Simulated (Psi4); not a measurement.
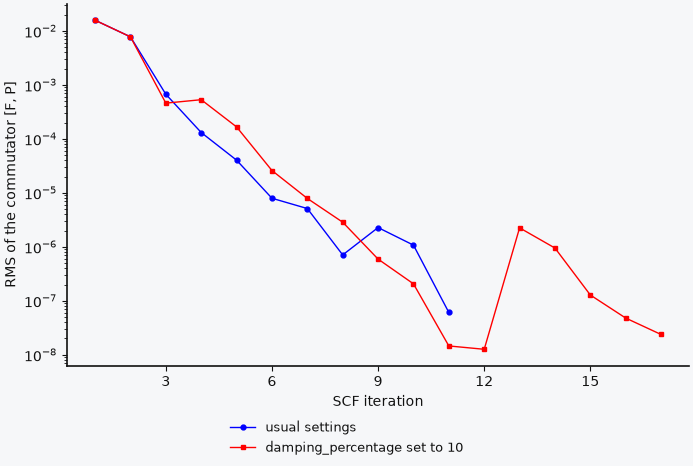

Two SCF runs that differ in one setting.
System: C2H4 (SMILES [CH2][CH2+]) (charge +1), multiplicity 2.
Method: Psi4 1.11, UKS SCAN0, STO-6G.

### Which runs converged, and in how many iterations?

“usual settings” converged in 11 iterations. “damping_percentage set to 10” converged in 17 iterations. Damping keeps part of the old density at each step, which slows an SCF that didn't need it. Both end at the same energy within 1 meV.

Run times: of two timed runs behind this (inputs of 6 atoms), the shorter took 4.8 s of wall time and the longer 6.3 s, on one thread of Intel Xeon 6975P-C (Granite Rapids). The hosts were shared, so the times are rough.
